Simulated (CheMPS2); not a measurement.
# P2 (diphosphorus): DMRG/STO-3G

What is the vertical electron affinity of P2 (diphosphorus) at DMRG/STO-3G? 

The calculation is run with CheMPS2 1.8.12.

6 further runs of the same task are left out: 4 that didn't finish, 2 set aside as unsound or not needed.

### Step 1. The system as given

P2 has 2 atoms, charge 0, and is taken as a singlet. As SMILES, `P#P`. The bond length is the measured one.

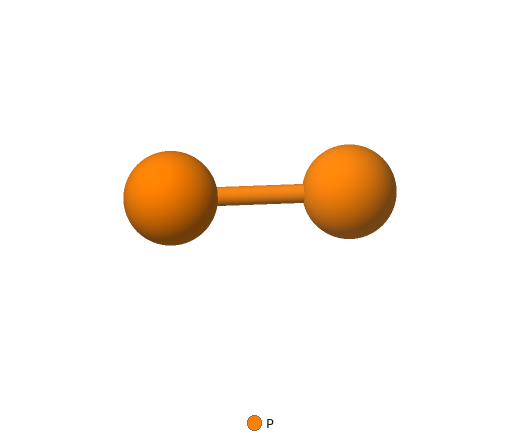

Viewed from a chosen angle; phosphorus orange.

### Step 2. The energy at DMRG/STO-3G

Contents of integrals.py:

```python
from pyscf import ao2mo, cc, dft, gto, mcscf, mp, scf
from pyscf.tools import fcidump

mol = gto.M(atom="""
P      0.000000     0.000000     0.000000
P      0.000000     0.000000     1.893400
""", basis="sto-3g", verbose=4)
print("basis functions = %d" % (mol.nao))
mf = scf.RHF(mol)
mf.conv_tol = 1e-10
mf.max_cycle = 200
mf.kernel()
if not mf.converged:
    mf = mf.newton().run(mf.mo_coeff, mf.mo_occ)
print(f"E(HF) = {mf.e_tot:.10f}")
# single-reference ladder for comparison
ref = mf
pt = mp.MP2(ref, frozen=10).run()
mycc = cc.CCSD(ref, frozen=10)
mycc.max_cycle = 150
mycc.kernel()
print(f"E(MP2) = {pt.e_tot:.10f}")
if mycc.converged:
    print("CCSD total energy = %.10f" % (mycc.e_tot))
    print(f"CCSD(T) total energy = {mycc.e_tot + mycc.ccsd_t():.10f}")
    print("T1 = %.4f" % (mycc.get_t1_diagnostic()))
# a few density functionals on the same geometry and basis
ks = dft.RKS(mol, xc="wb97x").set(conv_tol=1e-9, verbose=3).run()
if ks.converged:
    print("E(wB97X) = %.8f" % (ks.e_tot))
ks = dft.RKS(mol, xc="lda,vwn5").set(conv_tol=1e-9, verbose=3).run()
if ks.converged:
    print(f"E(SVWN5) = {ks.e_tot:.8f}")
ks = dft.RKS(mol, xc="r2scan").set(conv_tol=1e-9, verbose=3).run()
if ks.converged:
    print("E(r2SCAN) = %.8f" % (ks.e_tot))
# natural orbitals of MP2 give a compact matrix product state
occ_no, mo = mcscf.addons.make_natural_orbitals(mp.MP2(mf, frozen=10).run())
mf.mo_coeff = mo
# FCIDUMP for the DMRG program
cas = mcscf.CASCI(mf, 8, 10)
h1, ecore = cas.get_h1eff()
fcidump.from_integrals("FCIDUMP", h1, cas.get_h2eff(), 8, 10, nuc=ecore, ms=0)
# exact diagonalisation in the same space
ci = mcscf.CASCI(mf, 8, (5, 5))
ci.fix_spin_(ss=0)
ci.fcisolver.conv_tol = 1e-10
ci.fcisolver.max_cycle = 200
ci.kernel()
print("E(FCI) = %.10f" % (ci.e_tot))
```

Contents of dmrg.input:

```
FCIDUMP = FCIDUMP
GROUP = 0
MULTIPLICITY = 1
NELECTRONS = 10
IRREP = 0
EXCITATION = 0
SWEEP_STATES = 75, 100, 100
SWEEP_ENERGY_CONV = 1e-04, 1e-04, 1e-06
SWEEP_MAX_SWEEPS = 2, 3, 6
SWEEP_NOISE_PREFAC = 0.05, 0.005, 0.0
SWEEP_DVDSON_RTOL = 3e-04, 3e-04, 3e-05
NOCC = 0
NACT = 8
NVIR = 0
MOLCAS_FIEDLER = FALSE
PRINT_CORR = FALSE
TMP_FOLDER = .
```

Launch:

```bash
$ python integrals.py && chemps2 --file=dmrg.input
```

Output:

```text
$ python integrals.py

[INPUT] verbose = 4
[INPUT] num. atoms = 2
[INPUT] num. electrons = 30
[INPUT] charge = 0
[INPUT] spin (= nelec alpha-beta = 2S) = 0
[INPUT] symmetry False subgroup None
[INPUT] Mole.unit = angstrom
[INPUT] Symbol           X                Y                Z      unit          X                Y                Z       unit  Magmom
[INPUT]  1 P      0.000000000000   0.000000000000   0.000000000000 AA    0.000000000000   0.000000000000   0.000000000000 Bohr   0.0
[INPUT]  2 P      0.000000000000   0.000000000000   1.893400000000 AA    0.000000000000   0.000000000000   3.578007444251 Bohr   0.0

nuclear repulsion = 62.8841620666526
number of shells = 10
number of NR pGTOs = 54
number of NR cGTOs = 18
basis = sto-3g
ecp = {}
CPU time:         0.53
basis functions = 18

[... 55 lines left out ...]
Init t2, MP2 energy = -673.910819856789  E_corr(MP2) -0.154910282336816
[... 16 lines left out ...]
CCSD(T) total energy = -673.9004409633
[... 32 lines left out ...]
converged SCF energy = -674.898802385711
[... 82 lines left out ...]
***     Minimum energy           = -673.904143100035
[... 18 lines left out ...]
***     Maximum discarded weight = 0
[... 13 lines left out ...]
***     Minimum energy           = -673.904143100035
[... 14 lines left out ...]
***     Minimum energy           = -673.904143100035
[... 7 lines left out ...]
***     Maximum discarded weight = 0
[... 14 lines left out ...]
***     Maximum discarded weight = 0
[... 14 lines left out ...]
***     Maximum discarded weight during the last sweep     = 0
******************************************************************
```

Wall time 2.6 s (1 thread of Arm Neoverse V1, shared host); peak memory 0.16 GiB.

### Step 3. The doublet anion: the energy at DMRG/STO-3G

Contents of integrals.py:

```python
from pyscf import ao2mo, cc, dft, gto, mcscf, mp, scf
from pyscf.tools import fcidump

geom = [
    ("P", (0.000000, 0.000000, 0.000000)),
    ("P", (0.000000, 0.000000, 1.893400)),
]
mol = gto.M(
    atom=geom,
    basis="sto-3g",
    charge=-1,
    spin=1,
    verbose=3,
)
print("basis functions         : %d" % (mol.nao))
mf = scf.ROHF(mol)
mf.conv_tol = 1e-10
mf.max_cycle = 200
mf.kernel()
if not mf.converged:
    mf = mf.newton().run(mf.mo_coeff, mf.mo_occ)
print(f"SCF energy              : {mf.e_tot:.10f}")
ref = scf.UHF(mol).run(mf.make_rdm1(), conv_tol=1e-10)
pt = mp.MP2(ref, frozen=10).run()
mycc = cc.CCSD(ref, frozen=10)
mycc.max_cycle = 150
mycc.kernel()
print(f"E(MP2)                  : {pt.e_tot:.10f}")
if mycc.converged:
    print("CCSD total energy       : %.10f" % (mycc.e_tot))
    print("CCSD(T) total energy    : %.10f" % (mycc.e_tot + mycc.ccsd_t()))
ks = dft.UKS(mol, xc="wb97x").set(conv_tol=1e-9, verbose=3).run(mf.make_rdm1())
if ks.converged:
    print(f"E(wB97X)                : {ks.e_tot:.8f}")
ks = dft.UKS(mol, xc="lda,vwn5").set(conv_tol=1e-9, verbose=3).run(mf.make_rdm1())
if ks.converged:
    print(f"E(SVWN5)                : {ks.e_tot:.8f}")
ks = dft.UKS(mol, xc="r2scan").set(conv_tol=1e-9, verbose=3).run(mf.make_rdm1())
if ks.converged:
    print("E(r2SCAN)               : %.8f" % (ks.e_tot))
cas = mcscf.CASCI(mf, 8, 11)
h1, ecore = cas.get_h1eff()
fcidump.from_integrals("FCIDUMP", h1, cas.get_h2eff(), 8, 11, nuc=ecore, ms=1)
ci = mcscf.CASCI(mf, 8, (6, 5))
ci.fix_spin_(ss=0.75)
ci.fcisolver.conv_tol = 1e-10
ci.fcisolver.max_cycle = 200
ci.kernel()
print(f"FCI energy              : {ci.e_tot:.10f}")
```

Contents of dmrg.input:

```
FCIDUMP = FCIDUMP
GROUP = 0
MULTIPLICITY = 2
NELECTRONS = 11
IRREP = 0
EXCITATION = 0
SWEEP_STATES = 50, 75, 100, 100
SWEEP_ENERGY_CONV = 1e-04, 1e-04, 1e-04, 1e-06
SWEEP_MAX_SWEEPS = 2, 4, 4, 6
SWEEP_NOISE_PREFAC = 0.05, 0.05, 0.005, 0.0
SWEEP_DVDSON_RTOL = 1e-04, 1e-04, 1e-04, 1e-05
NOCC = 0
NACT = 8
NVIR = 0
MOLCAS_FIEDLER = TRUE
PRINT_CORR = FALSE
TMP_FOLDER = .
```

Launch:

```bash
$ python integrals.py && chemps2 --file=dmrg.input
```

Output:

```text
$ python integrals.py
basis functions         : 18
converged SCF energy = -673.524075087614
SCF energy              : -673.5240750876
converged SCF energy = -673.52439787971  <S^2> = 0.75090218  2S+1 = 2.000902
E(UMP2) = -673.616866203695  E_corr = -0.0924683239849558
E(SCS-UMP2) = -673.613333297454  E_corr = -0.088935417744679
E(UCCSD) = -673.6206470224638  E_corr = -0.09624914275416543
E(MP2)                  : -673.6168662037
CCSD total energy       : -673.6206470225
UCCSD(T) correction = -0.000883534404406954
CCSD(T) total energy    : -673.6215305569
converged SCF energy = -674.691530258327  <S^2> = 0.75023263  2S+1 = 2.0002326
E(wB97X)                : -674.69153026

WARN: HOMO 0.382247266586066 >= LUMO 0.372330780153274

WARN: HOMO 0.385175041221485 >= LUMO 0.381381253334457

WARN: HOMO 0.387382273697208 >= LUMO 0.38820459256028

SCF not converged.
[... 4 lines left out ...]
FCI energy              : -673.6234681142
[... 71 lines left out ...]
***     Maximum discarded weight = 0
[... 14 lines left out ...]
***     Maximum discarded weight = 0
[... 20 lines left out ...]
***     Minimum energy           = -673.623468106199
[... 15 lines left out ...]
***     Maximum discarded weight = 0
[... 20 lines left out ...]
***     Minimum energy           = -673.623468114143
[... 15 lines left out ...]
***     Maximum discarded weight during the last sweep     = 0
******************************************************************
```

It took 5.5 s on 1 thread of Arm Neoverse V1, shared host; peak memory 0.17 GiB.

### Step 4. Summary of results

At DMRG/STO-3G, 10 core orbitals frozen:

```
                                          quantity          value
                  run 1, DMRG/STO-3G: total energy  -673.90414 Eh
run 1, DMRG/STO-3G: T1 diagnostic of the CCSD step          0.005
                       doublet anion: total energy  -673.62347 Eh
 vertical electron affinity (to the doublet anion)      -7.638 eV
```

**Reading.** The anion lies 7.64 eV (176 kcal/mol) above the neutral: the electron isn't bound at this level, and such a value depends on the basis. Without diffuse functions anions come out too high. In a minimal basis such a difference can be off by several eV, whatever the method.
